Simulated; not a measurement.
# Sr3Ru: from a guess to a relaxed structure

Aim: relax a trial structure of Sr3Ru and see where it ends.

Program: an electronic-structure code. Level of theory: DFT PBE, scalar-relativistic, plane waves, PAW. These are calculated values, not measurements.

## 1. The structure to begin with

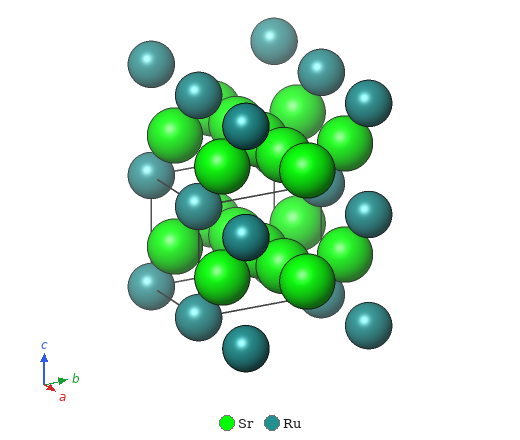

Start, viewed slightly off an axis; strontium green, ruthenium teal. 2×1×2 cells are drawn. Atoms on the faces are drawn again on the opposite ones.

As a file:

```cif
data_structure
_symmetry_space_group_name_H-M 'P 1'
_symmetry_Int_Tables_number 1
_cell_length_a 5.8290
_cell_length_b 5.8290
_cell_length_c 3.7541
_cell_angle_alpha 90.000
_cell_angle_beta 90.000
_cell_angle_gamma 120.000
_cell_volume 110.47
loop_
_atom_site_label
_atom_site_type_symbol
_atom_site_fract_x
_atom_site_fract_y
_atom_site_fract_z
_atom_site_occupancy
Sr1 Sr 0.50000 0.00000 0.50000 1
Sr2 Sr 0.00000 0.50000 0.50000 1
Sr3 Sr 0.50000 0.50000 0.50000 1
Ru1 Ru 0.00000 0.00000 0.00000 1
```

A structure generator made this guess: random cell by space group and Wyckoff sites (P6/mmm, No. 191). The dimensions are guesses.

## 2. The guess as it stands, on a coarse mesh

Input file input.yaml:

```yaml
crystal:
  lattice:
    - [5.8290049, 0.0, 0.0]
    - [-2.91450245, 5.04806633, 0.0]
    - [0.0, 0.0, 3.75412078]
  atoms:
    - { symbol: Sr, position: [0.5, 0.0, 0.5] }
    - { symbol: Sr, position: [0.0, 0.5, 0.5] }
    - { symbol: Sr, position: [0.5, 0.5, 0.5] }
    - { symbol: Ru, position: [0.0, 0.0, 0.0] }
basis:
  ecutwfc: 420
kpoints:
  mp_grid: { grid: [3, 3, 4] }
hamiltonian:
  xc: pbe
scf:
  occupations: { method: gaussian, width: 0.1 }
  lower_state_search: "off"
output:
  forces: true
  stress: true
  eigenvalues: true
```

Run with:

```console
> dft run input.yaml --threads 1 --pin off --max-ram 2048MiB --backend cpu --events-out ev --progress --plain --runs-dir out
```

Output, cut to the lines that bear on the results:

```text
[...]
SCF converged after 7 iterations
Free energy (F): -16505.957590 eV
[...]
E sigma→0 (E₀):  -16505.945006 eV
Entropy (-TS):   -0.025169 eV (-6.292 meV/atom)
Fermi energy:    10.749669 eV
[...]
--- Forces (eV/Å), atoms counted from 1 ---
  atom   1  Sr    -0.00000000     0.00000000     0.00000000
  atom   2  Sr     0.00000000    -0.00000000     0.00000000
  atom   3  Sr     0.00000000    -0.00000000     0.00000000
  atom   4  Ru    -0.00000000    -0.00000000     0.00000000
[...]
--- Stress (GPa, compression-positive) ---
       13.550759       0.000000      -0.000000
        0.000000      13.550759      -0.000000
       -0.000000      -0.000000      -7.456405
  P = ⅓ Tr σ = 6.5484 GPa (65.484 kbar)
--- Band table (eV; the first three rows and the last of 9) ---
[...]
```

Wall time 3.5 s (1 thread of Arm Neoverse N1, shared host); peak memory 0.32 GiB.

The probe gives pressure 6.5 GPa, largest force 0.00 eV/Å, gap on this mesh none (metal). A cheap, loose relaxation comes first.

## 3. A loose first relaxation

input.yaml: that of step 2 with these lines changed.

```diff
@@ -23 +23,6 @@
   eigenvalues: true
+relax:
+  adjacent_minimum: "off"
+  f_tol: 0.04
+  max_steps: 70
+  cell: { stress_tol: 0.4 }
```

Run with:

```console
> dft run input.yaml --threads 1 --pin off --max-ram 2048MiB --backend cpu --events-out ev --progress --plain --runs-dir out
```

Output:

```text
Warning: RAYON_NUM_THREADS=1 ignored (pool sized by the plan → 1); use --threads N
Engine: dft, aarch64-unknown-linux-gnu
Pseudopotentials: kind: paw
Pseudopotential: Sr, paw, valence charge 10, recommended cutoff 420 eV (normal), Sr.paw
Pseudopotential: Ru, paw, valence charge 16, recommended cutoff 420 eV (normal), Ru.paw
Functional definition: PBE
  parameter kappa = 0.804
  parameter beta = 0.06672455060314922
  exchange = pbe_x(kappa = kappa, mu = beta*pi^2/3)
  correlation = pbe_c(beta = beta)
Crystal: 4 atoms, lattice volume = 110.466 Å³
Basis set: ecut = 420 eV, 2149 PW (Γ), exchange–correlation on 80×80×54 points (8 copies of the dense FFT grid, shifted against one another)
Bands: 28, of which v1, the nominal top of the filled ones, is band 23 counted from 1 (22 counted from 0)
Symmetry: 24 space group operations
Space group: P6/mmm (ITA 191), of the structure as read, at distance tolerance 4.8e-5 Å
k-points: 9 of 36
Non-local potential: Sr, projectors of the file, l = 0: 3, l = 1: 2, l = 2: 2
Non-local potential: Ru, projectors of the file, l = 0: 3, l = 1: 2, l = 2: 2, l = 3: 1
PAW form: soft (Blöchl's): semilocal exchange-correlation on the pseudo side does not see the compensation charge
PAW one-centre angular grid: Sr, 110 points (default); XC on 64 Gauss nodes
PAW one-centre angular grid: Ru, 590 points (default); XC on 64 Gauss nodes
Initial density: superposition of atomic densities (neutral atoms: chi_scale 0, normalization atom), corrected by the library's trained network
Initial wavefunctions: pseudopotential atomic-orbital guess
Functional: x = pbe(κ = 0.804, μ = 0.2195149727645171), c = pbe(β = 0.06672455060314922)
SCF iter   1: F=—  HF=-16505.994438 eV  |F-HF|=—  |Δ(HF+E_count)|=         —  Δρ=1.33e-2  dr2=4.70e-1  ethr=1.77e-3  ⟨swp⟩=8.7  Hψ=1376  notcnv=0
preconditioner: auto → Kerker (q_TF=auto, 2.358 Å⁻¹)  [metal: Δε(μ)=0.028 eV  Ē_g=11.606 eV  σ=0.100 eV  W_gap=0.16  n_scr=26 (ndim 8)  ℏωp=19.9 eV  f_vac=0.000  D(μ)=5.67/eV (n_scr^D=56)]
SCF iter   2: F=—  HF=-16505.963634 eV  |F-HF|=—  |Δ(HF+E_count)|=   3.08e-2  Δρ=4.55e-3  dr2=6.34e-2  ethr=1.02e-3  ⟨swp⟩=1.1  Hψ=327  notcnv=0
SCF iter   3: F=—  HF=-16505.958649 eV  |F-HF|=—  |Δ(HF+E_count)|=   4.99e-3  Δρ=1.26e-3  dr2=4.80e-3  ethr=1.38e-4  ⟨swp⟩=1.1  Hψ=252  notcnv=0
SCF iter   4: F=—  HF=-16505.957597 eV  |F-HF|=—  |Δ(HF+E_count)|=   1.05e-3  Δρ=3.84e-4  dr2=4.53e-4  ethr=1.04e-5  ⟨swp⟩=2.1  Hψ=318  notcnv=0
SCF iter   5: F=—  HF=-16505.957554 eV  |F-HF|=—  |Δ(HF+E_count)|=   4.28e-5  Δρ=9.61e-5  dr2=1.23e-5  ethr=9.85e-7  ⟨swp⟩=1.9  Hψ=290  notcnv=0
SCF iter   6: F=—  HF=-16505.957590 eV  |F-HF|=—  |Δ(HF+E_count)|=   3.59e-5  Δρ=1.67e-5  dr2=2.06e-7  ethr=2.67e-8  ⟨swp⟩=2.6  Hψ=478  notcnv=0
SCF iter   7: F=-16505.957590 eV  HF=-16505.957590 eV  |F-HF|=1.77e-8  |Δ(HF+E_count)|=   3.90e-8  Δρ=5.56e-6  dr2=3.35e-8  ethr=2.17e-10  ⟨swp⟩=8.6  Hψ=1312  notcnv=0
SCF 1 converged in 7 iterations: F = -16505.957590 eV  dr2 = 3.35e-8
relax step   1: F+E_penalty+E_count = -16505.95759010 eV  Δ(F+E_penalty+E_count) = +0.000e0 eV  max|allowed force component| = 2.419e-29 eV/Å  Δτ_max = 0.0000 Å  P = +6.548 GPa  Ω = 110.466 Å³  (7 SCF iters, dr2 threshold 1.00e-7 eV, accepted)
Crystal: 4 atoms, lattice volume = 116.869 Å³
Basis set: ecut = 420 eV, 2275 PW (Γ), exchange–correlation on 80×80×54 points (8 copies of the dense FFT grid, shifted against one another)
Initial density: handed on by an earlier stage of this run
Initial wavefunctions: those handed on with the density
SCF iter   1: F=—  HF=-16506.956107 eV  |F-HF|=—  |Δ(HF+E_count)|=         —  Δρ=2.23e-2  dr2=1.60e0  ethr=3.10e-3  ⟨swp⟩=8.6  Hψ=1267  notcnv=0
preconditioner: auto → Resta (q_TF=auto, 2.336 Å⁻¹)  ε∞=3.8  [insulator: Δε(μ)=0.176 eV  Ē_g=11.699 eV  σ=0.100 eV  W_gap=0.50  n_scr=26 (ndim 8)  ℏωp=19.4 eV  f_vac=0.000  D(μ)=1.01/eV (n_scr^D=6)  ε∞_Penn≈3.8]
SCF iter   2: F=—  HF=-16506.849934 eV  |F-HF|=—  |Δ(HF+E_count)|=   1.06e-1  Δρ=4.86e-3  dr2=1.92e-2  ethr=3.10e-3  ⟨swp⟩=1.1  Hψ=326  notcnv=0  defer=1
preconditioner: auto → Kerker (q_TF=auto, 2.336 Å⁻¹)  [metal: Δε(μ)=0.070 eV  Ē_g=11.601 eV  σ=0.100 eV  W_gap=0.38  n_scr=26 (ndim 8)  ℏωp=19.4 eV  f_vac=0.000  D(μ)=5.74/eV (n_scr^D=56)]
SCF iter   3: F=—  HF=-16506.847670 eV  |F-HF|=—  |Δ(HF+E_count)|=   2.26e-3  Δρ=2.52e-3  dr2=6.02e-3  ethr=4.16e-5  ⟨swp⟩=2.0  Hψ=462  notcnv=0  defer=2
SCF iter   4: F=—  HF=-16506.846780 eV  |F-HF|=—  |Δ(HF+E_count)|=   8.90e-4  Δρ=1.00e-3  dr2=1.45e-3  ethr=1.31e-5  ⟨swp⟩=1.6  Hψ=267  notcnv=0  defer=2
SCF iter   5: F=—  HF=-16506.846631 eV  |F-HF|=—  |Δ(HF+E_count)|=   1.49e-4  Δρ=3.94e-4  dr2=4.32e-4  ethr=3.15e-6  ⟨swp⟩=1.7  Hψ=262  notcnv=0  defer=2
SCF iter   6: F=—  HF=-16506.846613 eV  |F-HF|=—  |Δ(HF+E_count)|=   1.76e-5  Δρ=1.11e-4  dr2=2.88e-5  ethr=9.38e-7  ⟨swp⟩=1.4  Hψ=255  notcnv=0  defer=2
SCF iter   7: F=—  HF=-16506.846611 eV  |F-HF|=—  |Δ(HF+E_count)|=   2.36e-6  Δρ=4.20e-5  dr2=4.82e-6  ethr=6.27e-8  ⟨swp⟩=1.2  Hψ=253  notcnv=0  defer=2
SCF iter   8: F=-16506.846610 eV  HF=-16506.846610 eV  |F-HF|=3.26e-8  |Δ(HF+E_count)|=   2.74e-7  Δρ=6.17e-6  dr2=6.06e-8  ethr=8.70e-10  ⟨swp⟩=5.9  Hψ=1188  notcnv=0
SCF 2 converged in 8 iterations: F = -16506.846610 eV  dr2 = 6.06e-8
relax step   2: F+E_penalty+E_count = -16506.84661035 eV  Δ(F+E_penalty+E_count) = -8.890e-1 eV  max|allowed force component| = 4.733e-30 eV/Å  Δτ_max = 0.0000 Å  P = +3.778 GPa  Ω = 116.869 Å³  energy of the carried Pulay correction = -4.527e-4 eV  (8 SCF iters, dr2 threshold 4.00e-7 eV, accepted)
Crystal: 4 atoms, lattice volume = 122.219 Å³
Basis set: ecut = 420 eV, 2399 PW (Γ), exchange–correlation on 80×80×54 points (8 copies of the dense FFT grid, shifted against one another)
iter 1 solved again at ethr=9.34e-4 eV; its pass at ethr=3.10e-3 eV (dr2=4.30e-1 eV) is discarded
SCF iter   1: F=—  HF=-16507.365025 eV  |F-HF|=—  |Δ(HF+E_count)|=         —  Δρ=1.25e-2  dr2=4.37e-1  ethr=9.34e-4  ⟨swp⟩=1.0  Hψ=1586  notcnv=0
preconditioner: auto → Resta (q_TF=auto, 2.318 Å⁻¹)  ε∞=3.7  [insulator: Δε(μ)=0.128 eV  Ē_g=11.517 eV  σ=0.100 eV  W_gap=0.53  n_scr=32 (ndim 8)  ℏωp=18.9 eV  f_vac=0.000  D(μ)=6.78/eV (n_scr^D=68)  ε∞_Penn≈3.7]
SCF iter   2: F=—  HF=-16507.344199 eV  |F-HF|=—  |Δ(HF+E_count)|=   2.08e-2  Δρ=5.77e-3  dr2=2.37e-2  ethr=9.34e-4  ⟨swp⟩=1.0  Hψ=252  notcnv=0
preconditioner: auto → Kerker (q_TF=auto, 2.318 Å⁻¹)  [metal: Δε(μ)=0.049 eV  Ē_g=11.641 eV  σ=0.100 eV  W_gap=0.26  n_scr=32 (ndim 8)  ℏωp=18.9 eV  f_vac=0.000  D(μ)=9.25/eV (n_scr^D=100)]
SCF iter   3: F=—  HF=-16507.341288 eV  |F-HF|=—  |Δ(HF+E_count)|=   2.91e-3  Δρ=1.81e-3  dr2=4.16e-3  ethr=5.15e-5  ⟨swp⟩=1.8  Hψ=259  notcnv=0
SCF iter   4: F=—  HF=-16507.340938 eV  |F-HF|=—  |Δ(HF+E_count)|=   3.50e-4  Δρ=4.45e-4  dr2=4.95e-4  ethr=9.05e-6  ⟨swp⟩=2.0  Hψ=317  notcnv=0
SCF iter   5: F=—  HF=-16507.340889 eV  |F-HF|=—  |Δ(HF+E_count)|=   4.90e-5  Δρ=3.11e-4  dr2=1.96e-4  ethr=1.08e-6  ⟨swp⟩=1.4  Hψ=264  notcnv=0
SCF iter   6: F=—  HF=-16507.340879 eV  |F-HF|=—  |Δ(HF+E_count)|=   1.00e-5  Δρ=6.92e-5  dr2=8.94e-6  ethr=4.27e-7  ⟨swp⟩=1.1  Hψ=253  notcnv=0
SCF iter   7: F=-16507.340878 eV  HF=-16507.340878 eV  |F-HF|=6.94e-8  |Δ(HF+E_count)|=   1.07e-6  Δρ=1.18e-5  dr2=1.82e-7  ethr=8.70e-10  ⟨swp⟩=6.3  Hψ=1301  notcnv=0
SCF 3 converged in 7 iterations: F = -16507.340878 eV  dr2 = 1.82e-7
relax step   3: F+E_penalty+E_count = -16507.34087800 eV  Δ(F+E_penalty+E_count) = -4.943e-1 eV  max|allowed force component| = 7.576e-30 eV/Å  Δτ_max = 0.0000 Å  P = +1.709 GPa  Ω = 122.219 Å³  energy of the carried Pulay correction = -8.157e-4 eV  (7 SCF iters, dr2 threshold 4.00e-7 eV, accepted)
[... 12 lines left out ...]
relax step   4: F+E_penalty+E_count = -16507.50205523 eV  Δ(F+E_penalty+E_count) = -1.612e-1 eV  max|allowed force component| = 4.207e-30 eV/Å  Δτ_max = 0.0000 Å  P = +0.448 GPa  Ω = 125.935 Å³  energy of the carried Pulay correction = -1.060e-3 eV  (7 SCF iters, dr2 threshold 4.00e-7 eV, accepted)
[... 13 lines left out ...]
relax step   5: F+E_penalty+E_count = -16507.52648392 eV  Δ(F+E_penalty+E_count) = -2.443e-2 eV  max|allowed force component| = 1.459e-29 eV/Å  Δτ_max = 0.0000 Å  P = +0.085 GPa  Ω = 126.524 Å³  energy of the carried Pulay correction = -1.105e-3 eV  (9 SCF iters, dr2 threshold 4.00e-7 eV, accepted)
[... 12 lines left out ...]
relax step   6: F+E_penalty+E_count = -16507.53032929 eV  Δ(F+E_penalty+E_count) = -3.845e-3 eV  max|allowed force component| = 1.085e-29 eV/Å  Δτ_max = 0.0000 Å  P = +0.038 GPa  Ω = 127.119 Å³  energy of the carried Pulay correction = -1.139e-3 eV  (7 SCF iters, dr2 threshold 4.00e-7 eV, accepted)
[... 11 lines left out ...]
relax step   7: F+E_penalty+E_count = -16507.55569749 eV  Δ(F+E_penalty+E_count) = -2.537e-2 eV  max|allowed force component| = 7.461e-30 eV/Å  Δτ_max = 0.0000 Å  P = +0.408 GPa  Ω = 127.119 Å³  stress off target by 6.41e-1 GPa  SCF on the basis re-selected at this cell (its energy is not comparable with the rows above)  (6 SCF iters)
[... 14 lines left out ...]
relax step   8: F+E_penalty+E_count = -16507.56022488 eV  Δ(F+E_penalty+E_count) = -4.527e-3 eV  max|allowed force component| = 2.577e-29 eV/Å  Δτ_max = 0.0000 Å  P = -0.117 GPa  Ω = 129.946 Å³  energy of the carried Pulay correction = -1.721e-4 eV  (7 SCF iters, dr2 threshold 4.00e-7 eV, accepted)
Basis set: ecut = 420 eV, 2603 PW (Γ), exchange–correlation on 96×96×48 points (8 copies of the dense FFT grid, shifted against one another)
iter 1 solved again at ethr=5.73e-6 eV; its pass at ethr=3.10e-3 eV (dr2=2.64e-3 eV) is discarded
SCF iter   1: F=—  HF=-16507.560363 eV  |F-HF|=—  |Δ(HF+E_count)|=         —  Δρ=2.35e-5  dr2=1.88e-7  ethr=5.73e-6  ⟨swp⟩=3.1  Hψ=1957  notcnv=0
eigensolver tolerance schedule: the retry pair's looser diagonalisation over-reported the residual by 14004.77 of it (diagonalisation noise at an unbounded share of the residual, at the tolerance the schedule requests for it); recorded, not acted on — ethr = c·dr2/N_el stays at c = 1.0e-1
preconditioner: auto → Resta (q_TF=auto, 2.295 Å⁻¹)  ε∞=32.7  [insulator: Δε(μ)=0.124 eV  Ē_g=2.166 eV  σ=0.100 eV  W_gap=0.62  n_scr=32 (ndim 8)  ℏωp=12.2 eV  f_vac=0.000  D(μ)=8.46/eV (n_scr^D=98)  ε∞_Penn≈32.7]
SCF iter   2: F=—  HF=-16507.560358 eV  |F-HF|=—  |Δ(HF+E_count)|=   4.43e-6  Δρ=1.13e-5  dr2=2.80e-8  ethr=4.09e-10  ⟨swp⟩=3.6  Hψ=691  notcnv=0
SCF iter   3: F=—  HF=-16507.560359 eV  |F-HF|=—  |Δ(HF+E_count)|=   5.68e-7  Δρ=2.35e-6  dr2=7.27e-9  ethr=6.08e-11  ⟨swp⟩=2.2  Hψ=451  notcnv=0
iter 4 did not close the SCF: its close was put off for the readings that it lacked (scf_convergence_deferred on its scf_iter line)
SCF iter   4: F=-16507.560359 eV  HF=-16507.560359 eV  |F-HF|=4.18e-10  |Δ(HF+E_count)|=   9.09e-9  Δρ=7.06e-7  dr2=5.98e-10  ethr=1.58e-11  ⟨swp⟩=1.0  Hψ=252  notcnv=0
iter 5 did not close the SCF: its close was put off for the readings that it lacked (scf_convergence_deferred on its scf_iter line)
SCF iter   5: F=-16507.560359 eV  HF=-16507.560359 eV  |F-HF|=1.13e-10  |Δ(HF+E_count)|=  5.35e-10  Δρ=4.34e-7  dr2=1.82e-10  ethr=1.30e-12  ⟨swp⟩=2.8  Hψ=456  notcnv=0
SCF iter   6: F=-16507.560359 eV  HF=-16507.560359 eV  |F-HF|=3.64e-12  |Δ(HF+E_count)|=  1.46e-11  Δρ=8.94e-8  dr2=1.08e-11  ethr=1.00e-12  ⟨swp⟩=3.0  Hψ=840  notcnv=0
SCF 9 converged in 6 iterations: F = -16507.560359 eV  dr2 = 1.08e-11
relax step   9: F+E_penalty+E_count = -16507.56035900 eV  Δ(F+E_penalty+E_count) = -1.341e-4 eV  max|allowed force component| = 1.609e-29 eV/Å  Δτ_max = 0.0000 Å  P = -0.120 GPa  Ω = 129.946 Å³  stress off target by 1.30e-1 GPa  SCF on the basis re-selected at this cell (its energy is not comparable with the rows above)  (6 SCF iters)
basis re-selected at this cell: Δ(F+E_penalty+E_count) = -1.341e-4 eV, ΔP = -0.003 GPa vs the last step (what re-selecting the basis moved, of the pressure what is left beyond the Pulay correction that the steps carried, after the strain that the cell walked since its last selection, with what the two solves' SCF thresholds leave and, on support functions, any second-order correction that the steps lacked; it is no measure of the basis error at this ecutwfc). The dense FFT grid was sized anew with the basis: this SCF ran on 48×48×24 points, the steps before it on 45×45×24, so part of this shift can come from that change (see relax.cell in the input reference). This SCF's stress stands 1.30e-1 GPa from its target on what of the cell is left free (relax.cell.stress_tol is 4.00e-1 GPa) and its largest allowed force component is 1.61e-29 eV/Å (relax.f_tol is 4.00e-2 eV/Å): within both
SCF converged after 6 iterations
Free energy (F): -16507.560359 eV
Harris-Foulkes:  -16507.560359 eV  (|F-HF|=3.64e-12)
Internal energy: -16507.518051 eV  (E = F + TS)
E sigma→0 (E₀):  -16507.539205 eV
Entropy (-TS):   -0.042308 eV (-10.577 meV/atom)
Fermi energy:    8.988612 eV
--- Per-component energies (eV) ---
  E_band       = -534.963116
  E_kinetic    = 1247.003568
  E_local      = -4239.911467  (includes V_loc(G=0)·N_el)
  E_nonlocal   = 953.926152
  E_hartree    = 1284.284580
  E_xc         = -705.875017
  E_vxc        = -719.105944  (∫ρ·V_xc dr)
  E_paw        = -11546.130392  (= ΣΔE_a)
  E_vpaw       = -345.444555  (= ΣTr[D̂ρ^β])
  E_aug_tail   = -0.000183  (compensation charges beyond the density's cutoff)
  E_ewald      = -3500.815292
  E_smearing   = -0.042308  (= −TS)
  E_closure    = 0.000000  (closes the sum)
  Σ components = -16507.560359   (vs F -16507.560359, Δ=0.00e0)
--- Forces (eV/Å), atoms counted from 1 ---
  atom   1  Sr    -0.00000000     0.00000000     0.00000000
  atom   2  Sr     0.00000000    -0.00000000     0.00000000
  atom   3  Sr    -0.00000000     0.00000000     0.00000000
  atom   4  Ru    -0.00000000    -0.00000000     0.00000000
  max |Σ_I F_I| component: 2.42e-29 eV/Å
--- Stress (GPa, compression-positive) ---
       -0.129820       0.000000       0.000000
        0.000000      -0.129820      -0.000000
        0.000000      -0.000000      -0.099710
  P = ⅓ Tr σ = -0.1198 GPa (-1.198 kbar)
--- Band table (eV; the first three rows and the last of 9) ---
  k-point 0: bands = ["-62.6705", "-32.7489", "-32.5855", "-32.5855", "-27.0710", "-26.9506", "-26.9506", "-9.8024", "-9.2636", "-9.2636", "-8.6697", "-8.6459", "-8.6459", "-8.5471", "-8.4379", "-8.4379", "4.9727", "6.9052", "7.4907", "7.4907", "7.9697", "9.0571", "9.0571", "9.7634", "9.9057", "9.9057", "10.1800", "10.1800"]
  k-point 1: bands = ["-62.6682", "-32.7858", "-32.5821", "-32.5821", "-27.0035", "-26.8861", "-26.8861", "-9.6981", "-9.1964", "-9.1758", "-9.1758", "-9.0364", "-9.0364", "-8.6048", "-8.5847", "-8.5847", "6.1144", "7.9631", "8.0307", "8.0307", "8.2650", "8.2650", "8.4130", "8.6815", "9.6319", "9.6319", "10.4701", "10.4701"]
  k-point 2: bands = ["-62.6659", "-32.8225", "-32.5788", "-32.5788", "-26.9346", "-26.8203", "-26.8203", "-9.7774", "-9.5899", "-9.5789", "-9.5789", "-9.0854", "-9.0854", "-8.5386", "-8.5224", "-8.5224", "7.5059", "7.7688", "7.7688", "8.2183", "8.3415", "8.5395", "8.5395", "8.7667", "8.7667", "9.4662", "10.7686", "10.7900"]
  k-point 8: bands = ["-62.6659", "-32.8225", "-32.5788", "-32.5788", "-26.8780", "-26.8780", "-26.8204", "-9.6790", "-9.6790", "-9.5794", "-9.1901", "-9.1901", "-8.9320", "-8.7033", "-8.7033", "-8.6899", "7.4871", "7.4891", "7.4891", "7.9859", "7.9859", "8.9115", "8.9115", "10.2523", "10.4554", "10.5263", "10.5263", "10.6163"]
--- Relaxed structure (7 steps of the walk, 7 accepted, 2 SCFs on fresh bases) ---
  F+E_penalty+E_count = -16507.56035900 eV   max|allowed force component| = 1.609e-29 eV/Å   (the final SCF, on the basis selected at the relaxed cell)
  cell:  # Å, volume = 129.9456 Å³
    - [6.807692260556695, -1.8093631114218684e-32, -3.2710803640435533e-18]
    - [-3.4038461302783474, 5.89563443878881, 1.6355401820217795e-18]
    - [-2.106711345910715e-18, 1.4064023988060325e-33, 3.237658967754241]
  atoms:
    - { symbol: Sr, position: [0.5000000000000001, -9.195188400229558e-35, 0.5000000000000001] }
    - { symbol: Sr, position: [-5.5356421018339943e-17, 0.5, 0.5000000000000001] }
    - { symbol: Sr, position: [0.5, 0.5, 0.5000000000000001] }
    - { symbol: Ru, position: [-8.261218860674944e-35, -1.8107218648750273e-35, 9.351882904672818e-37] }
```

Run time: 35 s. Hardware: 1 thread of Arm Neoverse N1, shared host; peak memory 0.36 GiB.

The steps of the relaxation:

```
step  E - E(step 1) (eV/cell)  largest force component (eV/Å)  pressure (GPa)  volume (Å³)
   1                   0.0000                          0.0000            6.55       110.47
   2                  -0.8890                          0.0000            3.78       116.87
   3                  -1.3833                          0.0000            1.71       122.22
   4                  -1.5445                          0.0000            0.45       125.93
   5                  -1.5689                          0.0000            0.08       126.52
   6                  -1.5727                          0.0000            0.04       127.12
   7                  -1.5981                          0.0000            0.41       127.12
   8                  -1.6026                          0.0000           -0.12       129.95
   9                  -1.6028                          0.0000           -0.12       129.95
```

Step 1 is the start. Steps 7, 9 each repeat the geometry before them on a plane-wave basis chosen anew, so the energy can jump there without any move.

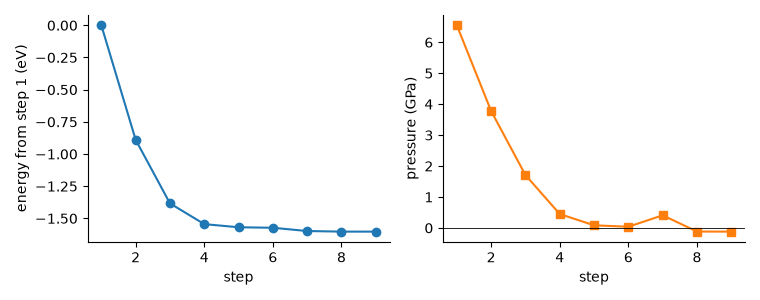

Energy and pressure along the relaxation.

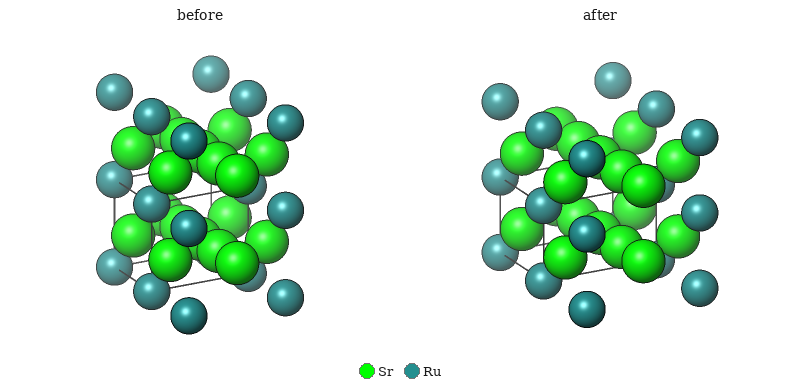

Before and after, at one scale.

|  | before | after | change |
| --- | --- | --- | --- |
| a (Å) | 5.829 | 6.808 | +16.8 % |
| b (Å) | 5.829 | 6.808 | +16.8 % |
| c (Å) | 3.754 | 3.238 | -13.8 % |
| volume (Å³/atom) | 27.62 | 32.49 | +17.6 % |
| shortest distance (Å) | 2.915 | 3.238 | +11.1 % |
| space group (0.01 Å) | P6/mmm | P6/mmm | same |

The run keeps the 24 symmetry operations of the start, so it could not have lowered the symmetry.

(Part 1 of 3 ends here.)
